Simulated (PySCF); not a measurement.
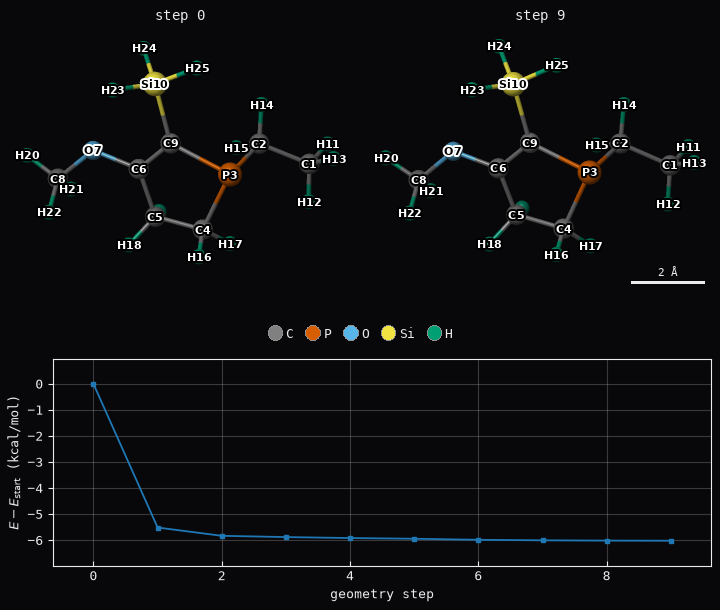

First and last geometry of a relaxation of C₇H₁₅OPSi, with the history of the run. A ball-and-stick model, seen at a tilt.

The start comes from GFN2-xTB. Its atoms were then displaced at random by about 0.01 Å.

Method: PySCF 2.14.0, density-fitted response routines, PBE0-D3(BJ)/def2-SVP geometry optimisation, gas phase. 

Read the history and describe the run.

It converged. The largest move after the best rigid fit is that of an H atom, 0.15 Å. Largest moves by element: H 0.15 Å, C 0.07 Å, Si 0.06 Å, P 0.06 Å, O 0.03 Å. Among the contacts that change: H–Si 1.451 → 1.497 Å, C–H 1.146 → 1.101 Å, C–H 1.064 → 1.102 Å, C–C 1.495 → 1.528 Å. Bond angles that change, for instance: C–P–C 96.0° → 99.9°, P–C–H 108.0° → 111.2°, H–C–H 111.4° → 108.5°. After 9 geometry steps the energy has fallen by 6.02 kcal/mol.

| step | E − E(0), kcal/mol |
| --- | --- |
| 0 | 0.00 |
| 1 | -5.51 |
| 2 | -5.83 |
| 3 | -5.88 |
| 4 | -5.92 |
| 5 | -5.94 |
| 6 | -5.99 |
| 7 | -6.01 |
| 8 | -6.02 |
| 9 | -6.02 |

Run time: the PBE0-D3(BJ)/def2-SVP geometry optimisation behind this (25 atoms in its input) took 5.4 min on one thread of Arm Neoverse V1, with a peak memory of 0.93 GiB. The host was shared with other jobs.
